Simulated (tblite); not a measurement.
**Run report: C$_{4}$H$_{9}$FSi, single-point calculation**

- system: C$_{4}$H$_{9}$FSi
- method: GFN2-xTB, R-SCC, ddCOSMO solvent (tblite 0.8.0)

The geometry comes from this level: GFN2-xTB.

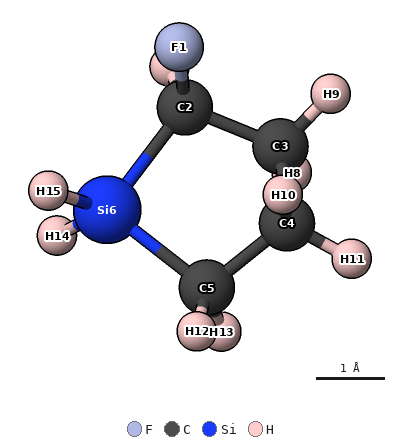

*The structure (ball-and-stick view, seen at a tilt; atoms are numbered from 1 in the order of the input).*

Results in brief

| quantity | value |
| --- | --- |
| outcome | converged |
| total energy | −19.616090 hartree |
| basis functions | 38 |
| largest force | 0.353 eV/Å |
| HOMO | −10.59 eV |
| LUMO | −5.20 eV |
| dipole moment | 2.95 D |
| hardware | 1 thread of Intel Xeon (Sapphire Rapids), 16 GiB of memory available, shared host |
| peak memory | 0.07 GiB |

Remarks

Settings noted for this run: epsilon.

The input (script.py)
```python
import json
import numpy as np
from tblite.interface import Calculator

symbols = ["F", "C", "C", "C", "C", "Si", "H", "H", "H", "H", "H", "H", "H", "H", "H"]
numbers = np.array([9, 6, 6, 6, 6, 14, 1, 1, 1, 1, 1, 1, 1, 1, 1])
positions = np.array([
    [-1.342800, 1.875630, -0.118710],
    [-0.430610, 1.154070, 0.650610],
    [-0.951360, -0.266260, 0.843560],
    [-0.610460, -1.072980, -0.407210],
    [0.879870, -0.879850, -0.708210],
    [1.213980, 0.958970, -0.334560],
    [-0.376200, 1.694520, 1.599820],
    [-0.450270, -0.698690, 1.711890],
    [-2.026550, -0.259000, 1.031460],
    [-1.203150, -0.692380, -1.241230],
    [-0.857900, -2.127530, -0.271580],
    [1.110040, -1.179600, -1.728840],
    [1.470940, -1.520180, -0.051270],
    [2.376060, 1.180960, 0.528350],
    [1.198400, 1.832330, -1.504080],
]) / 0.5291772

calc = Calculator("GFN2-xTB", numbers, positions, charge=0, uhf=0)
calc.add("ddX-solvation", 20, "cosmo")
sp = calc.singlepoint()

print(f"Energy: {sp.get('energy'):.8f} Eh")
eps = np.atleast_2d(sp.get("orbital-energies")) * 27.211386
occ = np.atleast_2d(sp.get("orbital-occupations"))
filled = occ.sum(axis=0) if eps.shape[0] == 1 else occ[0]
homo = np.nonzero(filled > 0.5)[0].max()
print(f"HOMO {eps[0, homo]:.4f} eV")
if homo + 1 < eps.shape[1]:
    print(f"LUMO {eps[0, homo + 1]:.4f} eV, gap {eps[0, homo + 1] - eps[0, homo]:.4f} eV")
mu = sp.get("dipole") * 2.541746
print(f"dipole: {np.linalg.norm(mu):.4f} D, components " + " ".join(f"{c:.4f}" for c in mu))
q = sp.get("charges")
print("Charges:", " ".join(f"{s}{i + 1}={c:+.4f}" for i, (s, c) in enumerate(zip(symbols, q))))
out = {k: np.asarray(sp.get(k)).tolist() for k in ("energy", "gradient", "charges", "dipole", "orbital-energies", "orbital-occupations")}
out.update(symbols=symbols, positions=(positions * 0.529177210903).tolist())
json.dump(out, open("results.json", "w"))
```

Command:
```bash
python script.py
```

Log
```
------------------------------------------------------------
  cycle        total energy    energy error   density error
------------------------------------------------------------
      1     -19.47072346628  -1.9674614E+01   2.1743297E-01
      2     -19.60487574860  -1.3415228E-01   9.3194418E-02
      3     -19.61214851817  -7.2727696E-03   6.7914936E-02
      4     -19.61543916443  -3.2906463E-03   1.7287010E-02
      5     -19.61582288125  -3.8371681E-04   1.3922780E-02
      6     -19.61608121366  -2.5833242E-04   3.6890051E-03
      7     -19.61608625702  -5.0433608E-06   2.4017239E-03
      8     -19.61608936700  -3.1099746E-06   7.8091122E-04
      9     -19.61608959834  -2.3134506E-07   2.8800900E-04
     10     -19.61608960801  -9.6677724E-09   1.7277150E-04
     11     -19.61608964331  -3.5301738E-08   5.5172644E-05
     12     -19.61608964465  -1.3377672E-09   1.2112931E-05
------------------------------------------------------------

 total:                                   0.311 sec
Energy: -19.61608964 Eh
HOMO -10.5884 eV
LUMO -5.1996 eV, gap 5.3888 eV
dipole: 2.9477 D, components 2.3608 -1.6391 0.6546
Charges: F1=-0.3209 C2=+0.0287 C3=-0.0658 C4=-0.0571 C5=-0.1607 Si6=+0.4830 H7=+0.0125 H8=+0.0359 H9=+0.0235 H10=+0.0214 H11=+0.0251 H12=+0.0345 H13=+0.0406 H14=-0.0502 H15=-0.0506
```

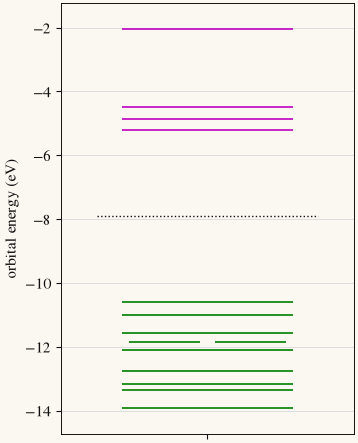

*Orbital energies near the frontier; the dotted line parts filled from empty levels, and levels within 0.02 eV of each other stand side by side.*

Highest filled −10.59 eV, lowest empty −5.20 eV, 5.39 eV apart.

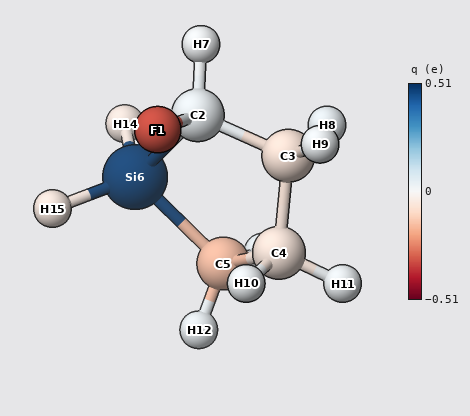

*Mulliken charges, as the colour of each atom (ball-and-stick view, seen at a tilt; atoms are numbered from 1 in the order of the input).*

By element: F −0.32, C −0.16 to +0.03, Si +0.48 and H −0.05 to +0.04 e.

Cost: the tblite run behind this (15 atoms in its input) needed 0.42 s of wall time on one thread of Intel Xeon Platinum 8488C (Sapphire Rapids). The machine was shared with other jobs, which can slow a run.
